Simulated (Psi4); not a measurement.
# H2O2 (hydrogen peroxide): tau-HCTHh/aug-cc-pwCVTZ (density fitting, dipole perturbation λ (added as +λ·μ, a field of −λ) (0, 0, -0.005) a.u.)

What is the electrostatic solvation energy at fixed shape (ddPCM, chlorobenzene) of H2O2 (hydrogen peroxide) at tau-HCTHh/aug-cc-pwCVTZ (density fitting, dipole perturbation λ (added as +λ·μ, a field of −λ) (0, 0, -0.005) a.u.)? 

Program for the calculation: Psi4 1.11.

3 further runs of the same task are left out: 2 that didn't finish, 1 set aside as unsound or not needed.

## Step 1: Starting point

H2O2 has 4 atoms, charge 0, and is taken as a singlet. SMILES: `OO`. The coordinates come from a PBE0-D4/def2-TZVP relaxation.

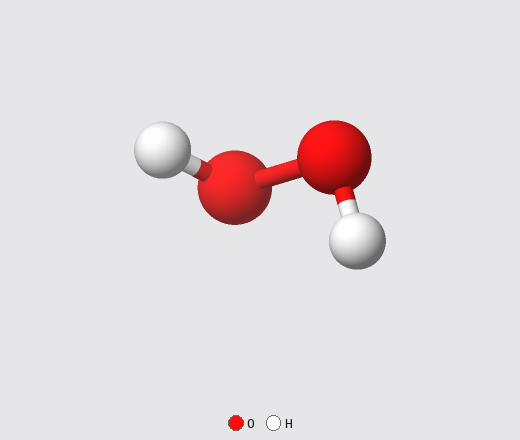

The structure, seen from a chosen angle (oxygen red, hydrogen white).

## Step 2: The energy in a field at tau-HCTHh/aug-cc-pwCVTZ (density fitting, dipole perturbation λ (added as +λ·μ, a field of −λ) (0, 0, -0.005) a.u.)

run.py reads:

```python
import psi4

psi4.set_memory('1600 MB')
psi4.set_num_threads(1)
psi4.core.set_output_file('h2o2.out', False)

m = psi4.geometry("""
0 1
O     -0.91991868    -1.09811985     0.05782562
O      0.09127377     1.37647651     0.39098434
H      0.35224495    -2.11082408     0.88325799
H      0.47639996     1.83265640    -1.33206795
units bohr
symmetry c1
no_reorient
no_com
""")

psi4.set_options({
    'basis': 'aug-cc-pwCVTZ',
    'scf_type': 'disk_df',
    'perturb_h': True,
    'perturb_with': 'dipole',
    'perturb_dipole': [0.0, 0.0, -0.005],
})

E, wfn = psi4.energy('t-hcthh', molecule=m, return_wfn=True)
print(f't-hcthh energy: {E:.10f} Eh')
```

Started as:

```
$ python run.py
```

h2o2.out:

```text
[...]
  Running in c1 symmetry.
[...]
  Nuclear repulsion =   37.267410401701383
[...]
  Multiplicity = 1
[...]
  Nalpha       = 9
  Nbeta        = 9
[...]
    Number of basis functions: 164
[...]
   @DF-RKS iter   1:  -151.46333923107974   -3.38315e-01   3.54302e-03 ADIIS/DIIS
[...]
   @DF-RKS iter   8:  -151.58094893568980   -1.45300e-09   4.62208e-08 DIIS
[...]
    Orbital Energies [Eh]
    ---------------------
    Doubly Occupied:
       1A    -19.087930     2A    -19.087031     3A     -1.121512
       4A     -0.891173     5A     -0.540837     6A     -0.494127
       7A     -0.426101     8A     -0.319887     9A     -0.279939
[...]
  @DF-RKS Final Energy:  -151.58094893568980
   => Energetics <=
    Nuclear Repulsion Energy =             37.2674104017013832
    One-Electron Energy =                -282.3186438951578907
    Two-Electron Energy =                 108.7338561073622998
    DFT Exchange-Correlation Energy =     -15.2635715495956301
    Empirical Dispersion Energy =           0.0000000000000000
    VV10 Nonlocal Energy =                  0.0000000000000000
    Total Energy =                       -151.5809489356898325
[...]
 Multipole Moments:
 ------------------------------------------------------------------------------------
     Multipole            Electronic (a.u.)      Nuclear  (a.u.)        Total (a.u.)
 ------------------------------------------------------------------------------------
 L = 1.  Multiply by 2.5417464519 to convert [e a0] to [Debye]
 Dipole X            :          6.3699193           -5.8005144            0.5694049
 Dipole Y            :         -2.1442770            1.9486856           -0.1955914
 Dipole Z            :         -3.3831893            3.1416697           -0.2415195
 Magnitude           :                                                    0.6486984
[...]
```

Standard output:

```text
t-hcthh energy: -151.5809489357 Eh
```

Run time: 19 s. Hardware: 1 thread of Intel Xeon Platinum 8259CL at 2.50GHz (Skylake/Cascade Lake), shared host; peak memory 1.2 GiB.

## Step 3: The energy in a field at tau-HCTHh/aug-cc-pwCVTZ (density fitting, ddPCM chlorobenzene, dipole perturbation λ (added as +λ·μ, a field of −λ) (0, 0, -0.005) a.u.)

h2o2.inp reads:

```
memory 1.6 GB

molecule molecule1 {
  0 1
  O     -0.486800    -0.581100     0.030600
  O      0.048300     0.728400     0.206900
  H      0.186400    -1.117000     0.467400
  H      0.252100     0.969800    -0.704900
  symmetry c1
  no_reorient
  no_com
}

set {
  basis          aug-cc-pwCVTZ
  scf_type       disk_df
  perturb_h      true
  perturb_with   dipole
  perturb_dipole [0.0, 0.0, -0.005]
  ddx            true
  ddx_model      pcm
  ddx_solvent    chlorobenzene
  ddx_radii_set  uff
}

energy("t-hcthh")
```

Started as:

```
$ psi4 -i h2o2.inp -o h2o2.out -n 1
```

h2o2.out:

```text
[...]
  Running in c1 symmetry.
[...]
  Nuclear repulsion =   37.267410425296504
[...]
  Multiplicity = 1
[...]
  Nalpha       = 9
  Nbeta        = 9
[...]
    Number of basis functions: 164
[...]
   @DF-RKS iter   1:  -151.47108400612842   -3.47011e-01   3.51855e-03 DIIS/ADIIS
[...]
   @DF-RKS iter   8:  -151.58603631439900   -1.01633e-09   3.46060e-08 DIIS
[...]
    Orbital Energies [Eh]
    ---------------------
    Doubly Occupied:
       1A    -19.089387     2A    -19.088540     3A     -1.123099
       4A     -0.892149     5A     -0.541551     6A     -0.496507
       7A     -0.429840     8A     -0.322361     9A     -0.282926
[...]
  @DF-RKS Final Energy:  -151.58603631439900
   => Energetics <=
    Nuclear Repulsion Energy =             37.2674104252965037
    One-Electron Energy =                -282.3519717088753396
    Two-Electron Energy =                 108.7686967261604707
    DFT Exchange-Correlation Energy =     -15.2646556560526676
    Empirical Dispersion Energy =           0.0000000000000000
    VV10 Nonlocal Energy =                  0.0000000000000000
    DD Solvation Energy =                 -0.0055161009279683
    Total Energy =                       -151.5860363143989957
[...]
 Multipole Moments:
 ------------------------------------------------------------------------------------
     Multipole            Electronic (a.u.)      Nuclear  (a.u.)        Total (a.u.)
 ------------------------------------------------------------------------------------
 L = 1.  Multiply by 2.5417464519 to convert [e a0] to [Debye]
 Dipole X            :          6.4439106           -5.8005143            0.6433962
 Dipole Y            :         -2.1679435            1.9486856           -0.2192579
 Dipole Z            :         -3.4145201            3.1416697           -0.2728504
 Magnitude           :                                                    0.7324480
[...]
```

Run time: 30 s. Hardware: 1 thread of Intel Xeon Platinum 8259CL at 2.50GHz (Skylake/Cascade Lake), shared host; peak memory 1.2 GiB.

## Step 4: Summary of results

Level: tau-HCTHh/aug-cc-pwCVTZ (density fitting, dipole perturbation λ (added as +λ·μ, a field of −λ) (0, 0, -0.005) a.u.).

| quantity | value |
| --- | --- |
| gas phase: total energy | -151.58095 Eh |
| gas phase: dipole moment | 1.65 D |
| gas phase: HOMO–LUMO gap | 7.03 eV |
| ddPCM, chlorobenzene: total energy | -151.58604 Eh |
| ddPCM, chlorobenzene: dipole moment | 1.86 D |
| ddPCM, chlorobenzene: HOMO–LUMO gap | 7.37 eV |
| ddPCM, chlorobenzene: solvent term in the energy | -14.5 kJ/mol |
| energy change from gas to solvent at fixed shape | -0.138 eV |

In words: The solvent model (ddPCM, chlorobenzene) lowers the energy by 0.14 eV (−3.2 kcal/mol) at the same shape. It holds the electrostatic part alone, without cavity or dispersion terms.
